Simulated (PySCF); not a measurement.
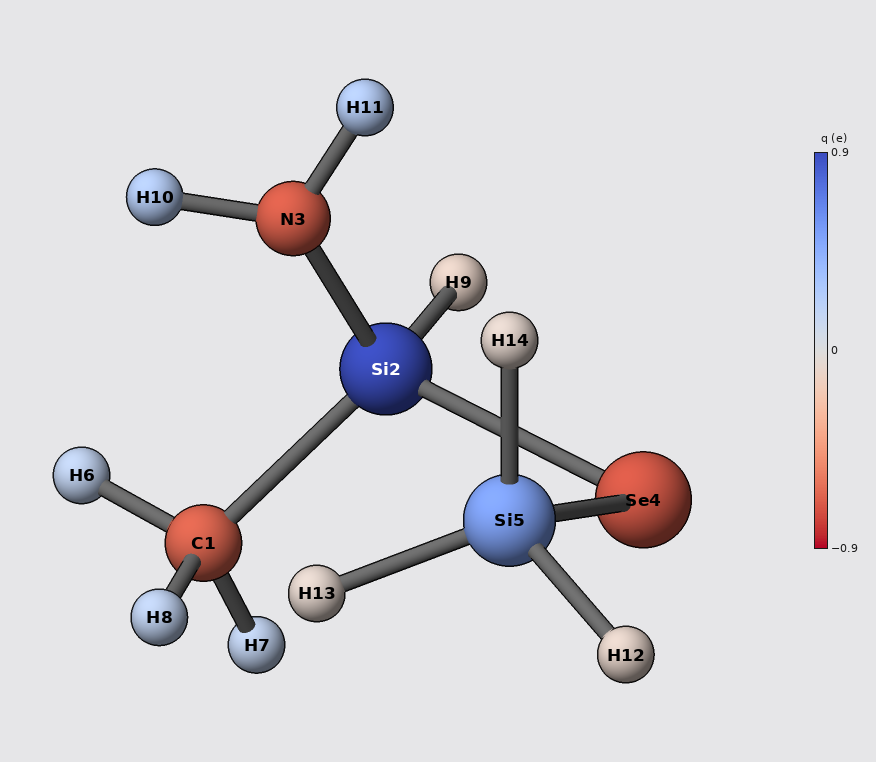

Atoms are coloured by their Mulliken charges. Computed geometry: PBE0-D3(BJ)/def2-SVP optimisation. No frequency run is at hand to confirm it as a minimum. Method: PBE0/pcSseg-1 in acetonitrile (IEF-PCM) (PySCF 2.14.0).

Q: Which atom carries the highest charge (most positive or least negative)?

A: Si2 (0.89 e).

Q: And the lowest?

A: Se4 (−0.68 e).

Give the Mulliken charges atom by atom.

```json
{"atom": "C1", "value (e)": "−0.64"}
{"atom": "Si2", "value (e)": "0.89"}
{"atom": "N3", "value (e)": "−0.66"}
{"atom": "Se4", "value (e)": "−0.68"}
{"atom": "Si5", "value (e)": "0.49"}
{"atom": "H6", "value (e)": "0.16"}
{"atom": "H7", "value (e)": "0.16"}
{"atom": "H8", "value (e)": "0.16"}
{"atom": "H9", "value (e)": "−0.10"}
{"atom": "H10", "value (e)": "0.22"}
{"atom": "H11", "value (e)": "0.22"}
{"atom": "H12", "value (e)": "−0.08"}
{"atom": "H13", "value (e)": "−0.07"}
{"atom": "H14", "value (e)": "−0.06"}
```

Mulliken values depend strongly on the basis set and can even reverse the polarity of a bond.

Time and hardware: the PBE0/pcSseg-1 NMR shielding run behind this (14 atoms in its input) took 36 s of wall time on one thread (processor not recorded).
